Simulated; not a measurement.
Run report: Mo, single-point calculation

The run: single-point calculation of Mo (Im-3m, 3 atoms in the cell). Method and program: DFT, PBE, PAW with the program's default frozen-core files, scalar-relativistic, no spin polarisation.

It belongs to a series of runs on one base structure; here: bulk in the slab's orientation, PAW files. Figures and captions count atoms from 1; the log counts them from 0 in places.

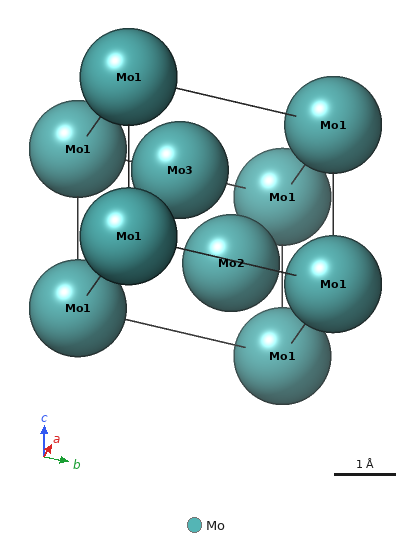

**Figure 1.** The structure (spheres-only view of the cell of the calculation, seen at an oblique angle; atoms are numbered from 1 in the order of the input).

**Input file**
```yaml
crystal:
  lattice:
    - [0.0, 3.1608398996, -3.1608398996]
    - [-3.1608398996, 0.0, 3.1608398996]
    - [1.5804199498, 1.5804199498, 1.5804199498]
  atoms:
    - { symbol: Mo, position: [0.0, 0.0, 0.0] }
    - { symbol: Mo, position: [0.333333333, 0.666666667, 0.333333333] }
    - { symbol: Mo, position: [0.666666667, 0.333333333, 0.666666667] }
kpoints:
  mp_grid: { grid: [10, 10, 13] }
scf:
  occupations: { method: fermi_dirac, width: 0.1 }
hamiltonian:
  xc: pbe
  pseudopotentials: { kind: paw }
output:
  forces: true
  stress: true
  eigenvalues: true
```

Run as:
```bash
dft run input.yaml --threads 1 --pin off --max-ram 3584MiB --backend cpu --events-out ev --progress --plain --runs-dir out
```

**What the program printed**
```
Engine: dft, x86_64-unknown-linux-gnu
Pseudopotentials: kind: paw
Pseudopotential: Mo, paw, valence charge 14, recommended cutoff 420 eV (normal), Mo.paw
Functional definition: PBE
  parameter kappa = 0.804
  parameter beta = 0.06672455060314922
  exchange = pbe_x(kappa = kappa, mu = beta*pi^2/3)
  correlation = pbe_c(beta = beta)
Crystal: 3 atoms, lattice volume = 47.369 Å³
Basis set: ecut = 420 eV, 939 PW (Γ), exchange–correlation on 60×60×40 points (8 copies of the dense FFT grid, shifted against one another)
Bands: 26, of which v1, the nominal top of the filled ones, is band 21 counted from 1 (20 counted from 0)
Symmetry: 36 space group operations
Space group: Im-3m (ITA 229), of the structure as read, at distance tolerance 3.6e-5 Å
k-points: 146 of 1300
Non-local potential: Mo, projectors of the file, l = 0: 3, l = 1: 2, l = 2: 2, l = 3: 1
PAW form: soft (Blöchl's): semilocal exchange-correlation on the pseudo side does not see the compensation charge
PAW one-centre angular grid: Mo, 590 points (default); XC on 64 Gauss nodes
Initial density: superposition of atomic densities (neutral atoms: chi_scale 0, normalization atom), corrected by the library's trained network
Initial wavefunctions: pseudopotential atomic-orbital guess
Functional: x = pbe(κ = 0.804, μ = 0.2195149727645171), c = pbe(β = 0.06672455060314922)
SCF iter   1: F=—  HF=-14868.099906 eV  |F-HF|=—  |Δ(HF+E_count)|=         —  Δρ=2.77e-3  dr2=1.82e-3  ethr=1.77e-3  ⟨swp⟩=5.0  Hψ=15141  notcnv=0
preconditioner: auto → none  [metal: Δε(μ)=0.014 eV  Ē_g=4.403 eV  σ=0.100 eV  W_gap=0.03  n_scr=8 (ndim 8)  ℏωp=22.9 eV  f_vac=0.000  D(μ)=1.95/eV (n_scr^D=8)  sad-step TF]
SCF iter   2: F=—  HF=-14868.100195 eV  |F-HF|=—  |Δ(HF+E_count)|=   2.89e-4  Δρ=1.66e-3  dr2=6.87e-4  ethr=4.34e-6  ⟨swp⟩=2.3  Hψ=6951  notcnv=0
SCF iter   3: F=—  HF=-14868.100159 eV  |F-HF|=—  |Δ(HF+E_count)|=   3.59e-5  Δρ=1.85e-4  dr2=1.07e-5  ethr=1.64e-6  ⟨swp⟩=2.0  Hψ=4451  notcnv=0
SCF iter   4: F=—  HF=-14868.100161 eV  |F-HF|=—  |Δ(HF+E_count)|=   1.74e-6  Δρ=5.72e-5  dr2=3.51e-7  ethr=2.55e-8  ⟨swp⟩=2.0  Hψ=6822  notcnv=0
iter 5 did not close the SCF: its close was put off for the readings that it lacked (scf_convergence_deferred on its scf_iter line)
SCF iter   5: F=-14868.100161 eV  HF=-14868.100161 eV  |F-HF|=3.06e-8  |Δ(HF+E_count)|=   7.40e-7  Δρ=1.39e-5  dr2=5.86e-8  ethr=8.36e-10  ⟨swp⟩=2.2  Hψ=6869  notcnv=0
SCF iter   6: F=-14868.100161 eV  HF=-14868.100161 eV  |F-HF|=1.78e-9  |Δ(HF+E_count)|=   7.19e-9  Δρ=2.93e-6  dr2=2.21e-9  ethr=1.40e-10  ⟨swp⟩=1.8  Hψ=13490  notcnv=0
SCF 1 converged in 6 iterations: F = -14868.100161 eV  dr2 = 2.21e-9
  greatest PAW one-centre occupation: 0.998 electrons in one spin orbital (limit 2), on the Mo atom at site 2 (counted from 0), in its partial waves of l = 0
```

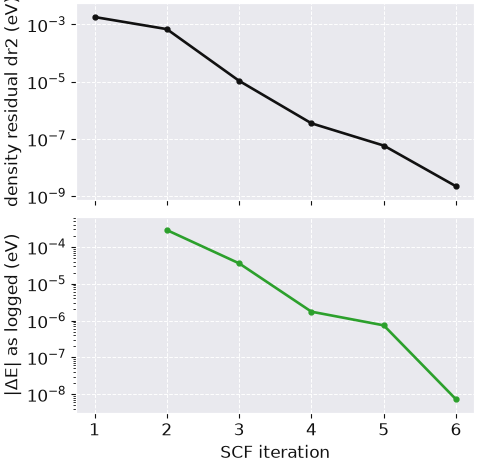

**Figure 2.** Convergence of the self-consistent field: density residual dr2 and size of the energy change against the SCF iteration. The residual falls at every step.

```
SCF converged after 6 iterations
Free energy (F): -14868.100161 eV
Harris-Foulkes:  -14868.100161 eV  (|F-HF|=1.78e-9)
Internal energy: -14868.035059 eV  (E = F + TS)
E sigma→0 (E₀):  -14868.067610 eV
Entropy (-TS):   -0.065102 eV (-21.701 meV/atom)
Fermi energy:    20.889215 eV
--- Per-component energies (eV) ---
  E_band       = -174.405479
  E_kinetic    = 1321.860941
  E_local      = -2373.232506  (includes V_loc(G=0)·N_el)
  E_nonlocal   = 427.659358
  E_hartree    = 783.910045
  E_xc         = -550.462357
  E_vxc        = -687.020800  (∫ρ·V_xc dr)
  E_paw        = -9603.534733  (= ΣΔE_a)
  E_vpaw       = -431.490264  (= ΣTr[D̂ρ^β])
  E_aug_tail   = 0.000126  (compensation charges beyond the density's cutoff)
  E_ewald      = -4874.235933
  E_smearing   = -0.065102  (= −TS)
  E_closure    = -0.000000  (closes the sum)
  Σ components = -14868.100161   (vs F -14868.100161, Δ=0.00e0)
--- Forces (eV/Å), atoms counted from 1 ---
  atom   1  Mo     0.00000000     0.00000000     0.00000000
  atom   2  Mo     0.00000000     0.00000000     0.00000000
  atom   3  Mo    -0.00000000    -0.00000000     0.00000000
  max |Σ_I F_I| component: 1.78e-27 eV/Å
--- Stress (GPa, compression-positive) ---
        0.015536      -0.086256      -0.086256
       -0.086256       0.015536      -0.086256
       -0.086256      -0.086256       0.015536
  P = ⅓ Tr σ = 0.0155 GPa (0.155 kbar)
--- Band table (eV; the first three rows and the last of 146) ---
  k-point 0: bands = ["-40.4207", "-40.1346", "-40.1346", "-14.6449", "-14.6449", "-14.6449", "-14.6449", "-13.8781", "-13.8781", "-13.7056", "-13.7021", "-13.7021", "13.6651", "17.0916", "17.0916", "18.5564", "18.5564", "18.5564", "18.5564", "19.5126", "19.5160", "19.5160", "22.5008", "22.5008", "22.9713", "22.9713"]
  k-point 1: bands = ["-40.4112", "-40.1447", "-40.1157", "-14.6751", "-14.6751", "-14.5907", "-14.5907", "-13.9584", "-13.9017", "-13.7666", "-13.7083", "-13.7083", "13.8376", "17.1262", "17.5201", "18.1424", "18.1424", "18.6854", "18.6854", "19.4441", "19.4441", "19.7042", "22.4327", "22.4327", "22.9978", "22.9978"]
  k-point 2: bands = ["-40.3840", "-40.1475", "-40.0891", "-14.6844", "-14.6844", "-14.5131", "-14.5131", "-14.1249", "-14.0189", "-13.9342", "-13.7275", "-13.7275", "14.3250", "17.5207", "17.5207", "17.5300", "18.4283", "18.5737", "18.5737", "19.2192", "19.2192", "20.2833", "22.3111", "22.3111", "23.2027", "23.2027"]
  k-point 145: bands = ["-40.1345", "-40.1305", "-40.1071", "-14.9650", "-14.9562", "-14.9101", "-14.3180", "-14.2652", "-14.2360", "-14.0406", "-13.9130", "-13.9036", "16.2860", "16.3149", "16.5383", "18.4048", "18.4060", "18.5017", "19.1772", "19.3130", "19.3640", "21.0855", "21.3782", "21.4520", "24.9510", "25.1239"]
```

**Summary**

```tsv
quantity	value
outcome	converged
space group (tolerance 0.01 Å)	Im-3m (229)
electrons treated	42
free energy	−14868.1002 eV
Fermi energy	20.889 eV
pressure	0.02 GPa
largest force (length of the vector)	under 0.001 eV/Å
hardware	1 thread of Intel Xeon (Sapphire Rapids), 64 GiB of memory available, shared host
wall time	5.6 s
peak memory	0.45 GiB
```
